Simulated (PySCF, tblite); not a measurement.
# C₅H₉AlO: geometry, infrared bands and NMR shifts

What infrared bands and NMR shifts should C₅H₉AlO (`C[CH2][AlH][O]C1C=C1`) show?

Programs: tblite 0.8.0 and PySCF 2.14.0, with density-fitted response routines of our own. Each step states its level of theory. These are calculated values for one molecule in the gas phase, unless marked as measured. Atoms are numbered from 0 throughout.

## 1. The molecule as given

16 atoms, charge 0, multiplicity 1; geometry from: force field or distance geometry start.

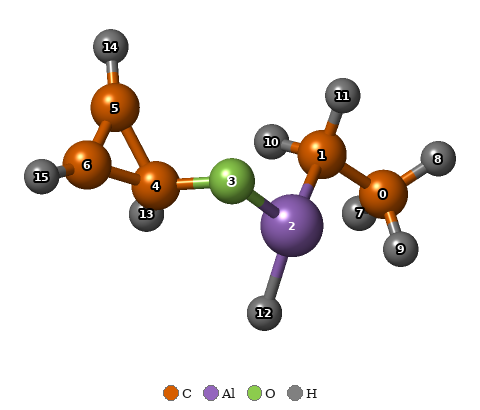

As it starts; carbon orange, aluminium purple, oxygen green, hydrogen grey, atoms numbered.

## 2. Geometry optimisation with GFN2-xTB

Job settings and geometry (Å):

```
{"job": {"kind": "relax", "xc": "GFN2-xTB", "basis": "xTB"}, "charge": 0, "multiplicity": 1}
C     -2.959800    -0.231600    -0.441200
C     -1.552700    -0.651800    -0.153400
Al    -0.530100     0.913300     0.590100
O      1.119000     0.541600     1.317800
C      1.990400     0.528500     0.271400
C      2.793000    -0.733000     0.210700
C      3.457900     0.422600     0.425200
H     -3.150500    -0.161300    -1.527400
H     -3.727100    -0.865300     0.066100
H     -3.078600     0.802000    -0.036000
H     -1.123600    -1.014500    -1.105200
H     -1.517500    -1.531200     0.544700
H     -0.575300     2.244900    -0.328500
H      1.550500     0.742100    -0.745500
H      2.829400    -1.819800     0.090600
H      4.467600     0.822400     0.611600
```

On the command line:

```bash
> OMP_NUM_THREADS=1 python probes_run.py task.json out
```

One launch serves the whole session: the jobs run in the order shown.

The program printed:

```text
step      E/eV     max force
  0    -552.82689    3.125
  1    -553.24362    1.833
  2    -553.40114    2.373
  3    -553.50014    0.889
  4    -553.55488    0.757
  5    -553.61428    0.598
  6    -553.63334    0.437
  7    -553.65326    0.363
  8    -553.66715    0.306
  9    -553.67985    0.265
 10    -553.68934    0.270
 11    -553.70016    0.291
 12    -553.71364    0.392
 13    -553.73274    0.443
 14    -553.75992    0.444
 15    -553.79891    0.563
 16    -553.84781    0.918
 17    -553.90173    1.009
 18    -553.99857    1.099
 19    -554.08283    1.171
 20    -554.12689    1.289
 21    -554.20419    0.697
 22    -554.24824    0.599
 23    -554.30085    0.503
 24    -554.33351    0.496
 25    -554.36433    0.422
 26    -554.37870    0.330
 27    -554.39133    0.231
 28    -554.40385    0.234
 29    -554.41387    0.233
 30    -554.42344    0.201
 31    -554.42983    0.185
 32    -554.43480    0.184
 33    -554.44021    0.196
 34    -554.44790    0.253
 35    -554.45771    0.260
 36    -554.46727    0.209
 37    -554.47539    0.179
 38    -554.48182    0.178
 39    -554.48718    0.217
 40    -554.49263    0.223
 41    -554.49740    0.179
 42    -554.50099    0.149
 43    -554.50382    0.137
 44    -554.50691    0.157
 45    -554.51038    0.164
 46    -554.51364    0.122
 47    -554.51639    0.104
 48    -554.51853    0.098
 49    -554.52034    0.099
 50    -554.52233    0.119
 51    -554.52512    0.130
 52    -554.52910    0.185
 53    -554.53333    0.159
 54    -554.53645    0.135
 55    -554.53833    0.112
 56    -554.53982    0.097
 57    -554.54140    0.086
 58    -554.54313    0.103
 59    -554.54448    0.084
 60    -554.54568    0.098
 61    -554.54716    0.106
 62    -554.54886    0.115
 63    -554.55022    0.110
 64    -554.55159    0.095
 65    -554.55304    0.113
 66    -554.55481    0.103
 67    -554.55691    0.111
 68    -554.55921    0.119
 69    -554.56134    0.105
 70    -554.56250    0.061
 71    -554.56328    0.112
 72    -554.56398    0.056
 73    -554.56455    0.039
 74    -554.56478    0.033
 75    -554.56499    0.028
 76    -554.56514    0.027
 77    -554.56533    0.026
 78    -554.56555    0.029
 79    -554.56580    0.031
 80    -554.56606    0.033
 81    -554.56638    0.045
 82    -554.56686    0.056
 83    -554.56747    0.056
 84    -554.56805    0.053
 85    -554.56849    0.047
 86    -554.56891    0.046
 87    -554.56948    0.056
 88    -554.57015    0.054
 89    -554.57070    0.045
 90    -554.57099    0.041
 91    -554.57120    0.033
 92    -554.57144    0.039
 93    -554.57175    0.036
 94    -554.57200    0.031
 95    -554.57219    0.038
 96    -554.57242    0.045
 97    -554.57286    0.052
 98    -554.57369    0.069
 99    -554.57506    0.083
100    -554.57655    0.087
101    -554.57765    0.065
102    -554.57834    0.069
103    -554.57890    0.084
104    -554.57941    0.089
105    -554.58009    0.047
106    -554.58064    0.033
107    -554.58089    0.041
108    -554.58105    0.051
109    -554.58119    0.033
110    -554.58144    0.026
111    -554.58154    0.023
112    -554.58167    0.034
113    -554.58174    0.027
114    -554.58183    0.022
115    -554.58195    0.022
116    -554.58204    0.026
117    -554.58211    0.024
118    -554.58220    0.022
119    -554.58231    0.021
120    -554.58241    0.026
121    -554.58254    0.033
122    -554.58266    0.035
123    -554.58283    0.037
124    -554.58306    0.034
125    -554.58334    0.029
126    -554.58357    0.029
127    -554.58374    0.030
128    -554.58389    0.030
129    -554.58402    0.027
130    -554.58415    0.029
131    -554.58427    0.031
132    -554.58438    0.030
133    -554.58446    0.018
134    -554.58450    0.012
135    -554.58453    0.012
136    -554.58455    0.010
```

Step by step: (not every step is listed)

```csv
step,energy from step 0 (eV),largest force (eV/Å)
0,0.0000,3.1255
1,-0.4167,1.8333
2,-0.5743,2.3731
3,-0.6732,0.8891
4,-0.7280,0.7570
5,-0.7874,0.5980
6,-0.8064,0.4366
7,-0.8264,0.3632
8,-0.8403,0.3064
20,-1.3000,1.2889
32,-1.6079,0.1838
44,-1.6800,0.1572
56,-1.7129,0.0966
68,-1.7323,0.1186
80,-1.7392,0.0333
92,-1.7446,0.0385
104,-1.7525,0.0886
116,-1.7551,0.0265
128,-1.7570,0.0303
131,-1.7574,0.0307
132,-1.7575,0.0304
133,-1.7576,0.0175
134,-1.7576,0.0115
135,-1.7576,0.0116
136,-1.7577,0.0100
```

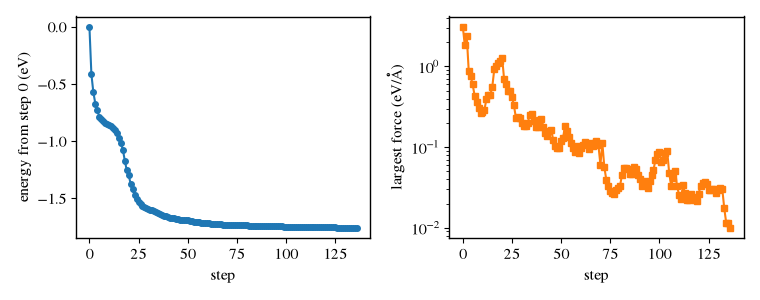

Energy and largest force along the relaxation.

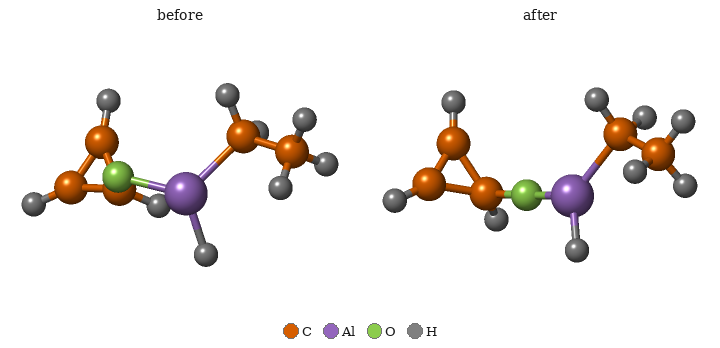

Before and after, at one scale.

Distances of close pairs at the start and the end, largest changes first:

```
   bond  before (Å)  after (Å)  change (Å)
 Al2–O3       1.840      1.648      -0.192
Al2–H12       1.618      1.536      -0.083
  C5–C6       1.350      1.305      -0.045
 C4–H13       1.128      1.087      -0.042
 C6–H15       1.102      1.063      -0.039
  C0–C1       1.496      1.534      +0.038
 C5–H14       1.094      1.063      -0.031
  O3–C4       1.362      1.390      +0.028
```

The next job starts from the end point, and lists it.

## 3. Infrared spectrum with GFN2-xTB

Job settings and geometry (Å):

```
{"job": {"kind": "ir", "xc": "GFN2-xTB", "basis": "xTB"}, "charge": 0, "multiplicity": 1}
C     -3.197232    -0.118846    -0.144236
C     -1.799823    -0.748422    -0.216875
Al    -0.435352     0.725534    -0.207310
O      1.198674     0.553714    -0.334975
C      2.579787     0.404814    -0.372770
C      3.213001    -0.746638     0.327232
C      3.353967     0.418149     0.899398
H     -3.393539     0.482861    -1.030717
H     -3.977768    -0.876397    -0.065499
H     -3.274828     0.542168     0.718950
H     -1.736171    -1.392538    -1.104688
H     -1.669955    -1.431448     0.634992
H     -0.908267     2.179849    -0.069060
H      2.995867     0.806159    -1.293035
H      3.351332    -1.800319     0.335389
H      3.692708     1.010304     1.714245
```

The program printed:

```text
mode    cm-1     km/mol
  1      14.3      0.67
  2      37.9      0.05
  3      62.7      0.33
  4     113.8      0.10
  5     130.3      0.40
  6     144.9      0.75
  7     202.8     12.66
  8     397.2     16.33
  9     427.2     13.53
 10     461.1      3.93
 11     560.2     60.14
 12     589.5    102.74
 13     619.8     61.30
 14     698.5      0.65
 15     701.3    211.83
 16     792.1     10.75
 17     866.4      2.04
 18     902.9      0.60
 19     917.6      8.15
 20     966.0      4.64
 21     967.4     23.00
 22    1001.0      7.68
 23    1038.0      7.88
 24    1116.5    250.85
 25    1210.5      3.58
 26    1215.5      6.12
 27    1282.3    243.46
 28    1300.2     40.00
 29    1408.5      0.21
 30    1465.6      0.69
 31    1498.8      1.90
 32    1502.6      0.72
 33    1748.1     21.06
 34    1816.0    301.55
 35    2864.5     32.54
 36    2890.3     40.22
 37    2964.0     70.41
 38    2986.5     62.80
 39    2996.5     36.33
 40    3012.3     25.01
 41    3212.5      6.00
 42    3234.9      4.65
```

The strongest bands and the atoms that carry them (share of the mass-weighted mode):

| cm⁻¹ | km/mol | atoms |
| --- | --- | --- |
| 590 | 102.7 | H11 26 %, H10 23 %, C1 17 %, H12 16 % |
| 620 | 61.3 | H12 61 %, C1 14 % |
| 701 | 211.8 | Al2 27 %, H12 20 %, H15 20 %, H14 15 % |
| 1116 | 250.8 | O3 43 %, C4 25 % |
| 1282 | 243.5 | C4 46 %, O3 24 % |
| 1816 | 301.6 | H12 96 % |
| 2964 | 70.4 | H13 93 % |
| 2986 | 62.8 | H8 83 % |

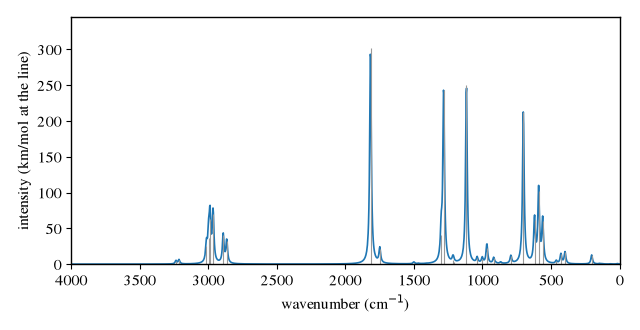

The infrared spectrum from these modes, unscaled. Lines are broadened to a width of 14 cm⁻¹ (Lorentzian).

## 4. NMR shieldings: PBE0/pcSseg-1

Settings changed since step 3:

```diff
@@ -1,2 +1,2 @@
-{"job": {"kind": "ir", "xc": "GFN2-xTB", "basis": "xTB"}, "charge": 0, "multiplicity": 1}
+{"job": {"kind": "nmr", "xc": "PBE0", "basis": "pcSseg-1"}, "charge": 0, "multiplicity": 1}
 C     -3.197232    -0.118846    -0.144236
```

With the program's defaults for keys left out, this is: GIAO PBE0/pcSseg-1 NMR shielding, non-relativistic, gas phase.

The program printed:

```text
coarse grid: 13720 points
cycle   1  E = -512.8763021787  dE =  8.484e-01  |g| = 8.172e-01  |ddm| = 3.540e+00
cycle   2  E = -512.6180544594  dE =  2.582e-01  |g| = 1.400e+00  |ddm| = 1.674e+00
cycle   3  E = -513.0033692827  dE = -3.853e-01  |g| = 1.900e-01  |ddm| = 1.229e+00
cycle   4  E = -513.0105676848  dE = -7.198e-03  |g| = 6.031e-02  |ddm| = 1.997e-01
cycle   5  E = -513.0114728016  dE = -9.051e-04  |g| = 1.024e-02  |ddm| = 5.770e-02
cycle   6  E = -513.0114965923  dE = -2.379e-05  |g| = 3.448e-03  |ddm| = 1.334e-02
cycle   7  E = -513.0114995932  dE = -3.001e-06  |g| = 6.002e-04  |ddm| = 3.333e-03
final grid: 127488 points
cycle   8  E = -513.0644133725  dE = -2.025e-05  |g| = 1.174e-02  |ddm| = 2.381e-02
cycle   9  E = -513.0643781232  dE =  3.525e-05  |g| = 1.802e-02  |ddm| = 2.102e-02
cycle  10  E = -513.0644412161  dE = -6.309e-05  |g| = 1.875e-03  |ddm| = 1.312e-02
cycle  11  E = -513.0644419770  dE = -7.608e-07  |g| = 1.901e-04  |ddm| = 1.614e-03
cycle  12  E = -513.0644419841  dE = -7.186e-09  |g| = 7.596e-05  |ddm| = 2.320e-04
cycle  13  E = -513.0644419854  dE = -1.302e-09  |g| = 2.050e-05  |ddm| = 7.922e-05
cycle  14  E = -513.0644419855  dE = -9.527e-11  |g| = 6.244e-06  |ddm| = 2.508e-05
converged SCF energy = -513.0644419855

GIAO shielding tensors (ppm)
atom      isotropic    diamagn.    paramagn.     s11        s22        s33       span
  0 C      175.898     244.565     -68.667    168.876    173.745    185.072     16.196
  1 C      181.813     253.375     -71.562    177.700    178.945    188.794     11.094
  2 Al     393.827     798.224    -404.397    320.624    371.099    489.756    169.131
  3 O      197.622     402.031    -204.409     97.146    229.159    266.562    169.416
  4 C      138.479     223.341     -84.863     86.974     92.236    236.225    149.251
  5 C       51.233     256.818    -205.584    -81.403     46.207    188.897    270.301
  6 C       51.479     261.040    -209.561    -79.540     45.951    188.026    267.566
  7 H       30.798      28.722       2.077     26.395     28.811     37.189     10.793
  8 H       30.220      27.003       3.217     25.247     28.134     37.281     12.033
  9 H       30.711      29.236       1.475     26.250     29.043     36.840     10.590
 10 H       31.360      32.845      -1.484     26.525     30.267     37.289     10.764
 11 H       31.493      33.451      -1.959     26.577     30.496     37.405     10.827
 12 H       27.326      31.028      -3.702     23.307     25.890     32.781      9.474
 13 H       27.084      25.935       1.149     20.777     25.548     34.929     14.152
 14 H       23.658      32.414      -8.757     19.958     24.885     26.131      6.173
 15 H       23.679      32.919      -9.240     20.246     24.991     25.799      5.553
```

Wall time 41 s (1 thread of Arm Neoverse N1, shared host); peak memory 0.76 GiB.

Shifts follow as δ = σ(reference) − σ, with reference shieldings (ppm) from runs at the same level and on the same kind of geometry: 1H TMS 31.72, 13C TMS 186.9, 17O H2O 336.1, 27Al AlH4- 490.0. The references are single molecules in the gas phase, so shifts against H2O, NH3, PH3, H3PO4 or CFCl3 are not on the usual liquid scales and can be off by tens of ppm. Shifts against hydride references such as AlH4− lie on their own scale. Atoms listed in one row are averaged.

```csv
atoms,environment,σ (ppm),δ (ppm)
"C5, C6",alkene CH,51.4,135.6
C4,three-membered-ring carbon,138.5,48.4
C0,methyl carbon,175.9,11.0
C1,sp3 CH2 bonded to Al,181.8,5.1
"H14, H15",hydrogen on an alkene CH,23.67,8.05
H13,hydrogen on a three-membered-ring carbon,27.08,4.63
H12,"hydrogen on an aluminium bonded to C, O",27.33,4.39
"H7, H8, H9",hydrogen on a methyl carbon,30.58,1.14
"H10, H11",hydrogen on an sp3 CH2 bonded to Al,31.43,0.29
Al2,"aluminium bonded to C, O, H",393.8,96.1
O3,"oxygen bonded to C, Al",197.6,138.5
```

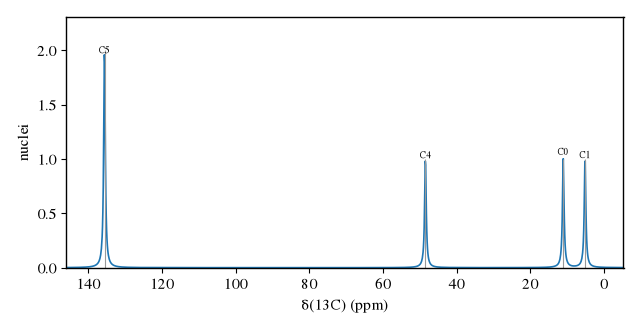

13C lines at the computed shifts, without couplings. Lines are broadened to a width of 0.52 ppm (Lorentzian).

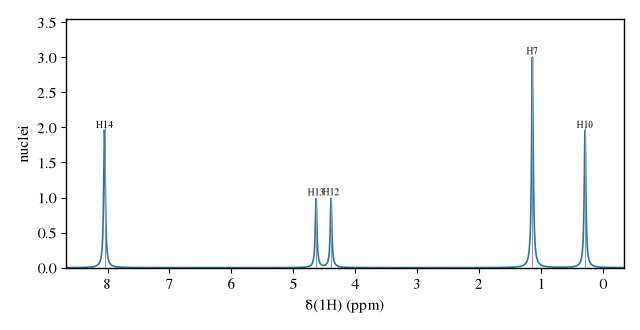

1H lines at the computed shifts, without couplings. Lines are broadened to a width of 0.03 ppm (Lorentzian).

The run also stored atomic charges by several schemes (e):

```csv
atoms,Mulliken,IAO,Hirshfeld,ESP fit
C0,-0.28,-0.40,-0.12,0.08
C1,-0.66,-0.62,-0.22,-0.36
Al2,1.02,1.00,0.56,0.99
O3,-0.74,-0.65,-0.31,-0.58
C4,0.22,0.09,0.02,0.10
"C5, C6",-0.10,-0.16,-0.05,-0.21
```

ESP fit charges:

C0 0.08; C1 -0.36; Al2 0.99; O3 -0.58; C4 0.10; C5 -0.27; C6 -0.15; H7 -0.03; H8 0.01; H9 -0.04; H10 0.03; H11 0.05; H12 -0.33; H13 0.10; H14 0.21; H15 0.18

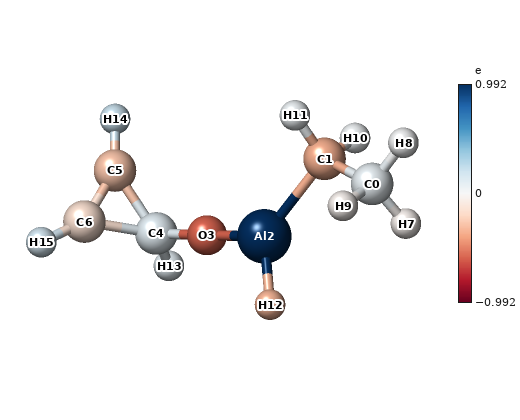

ESP fit charges, as colours on the atoms.

Mayer bond orders: C0–C1 1.02, C1–Al2 0.82, Al2–O3 0.94, O3–C4 0.87, C4–C5 0.95, C5–C6 1.69, C6–C4 0.95.

Ring of atoms C4, C5, C6: NICS(0) -27.8, NICS(1) -8.6, NICS(1)zz -17.9 ppm (means of both faces; NICS(1) differs between them: -10.2 and -7.1).

The two faces differ (NICS(1)zz -22.1 and -13.7 ppm).

In rings of three or four atoms NICS is ruled by the nearby σ bonds, so it says little on aromaticity.

## 5. Summary of results

| quantity | value |
| --- | --- |
| strongest single infrared mode (GFN2-xTB) | 1816 cm⁻¹, 302 km/mol |
| zero-point energy (GFN2-xTB) | 74.8 kcal/mol |
| 13C shifts against TMS (PBE0/pcSseg-1, means over atoms taken as alike) | 135.6, 48.4, 11.0, 5.1 ppm |
| 1H shifts against TMS (PBE0/pcSseg-1, means over atoms taken as alike) | 8.05, 4.63, 4.39, 1.14, 0.29 ppm |
| 27Al shifts against AlH4- (PBE0/pcSseg-1) | 96.1 ppm |
| 17O shifts against H2O (PBE0/pcSseg-1) | 138.5 ppm |

Relaxing lowered the energy by 1.758 eV in 136 steps; the close pair that moved most is Al2–O3, from 1.840 to 1.648 Å. All 42 modes are real, so the xTB geometry is a minimum. The strongest single mode, at 1816 cm⁻¹, moves mainly H12. GFN2-xTB is a fitted tight-binding method: band positions and strengths are rough. Its intensities can rank the bands wrongly. The most deshielded carbon is C5, C6 (mean) (alkene CH), at 135.6 ppm: as expected for a trigonal carbon in a double bond. At PBE0/pcSseg-1: The widest tensor belongs to C5, C6: span 269 ppm, with a paramagnetic part of -208 ppm.
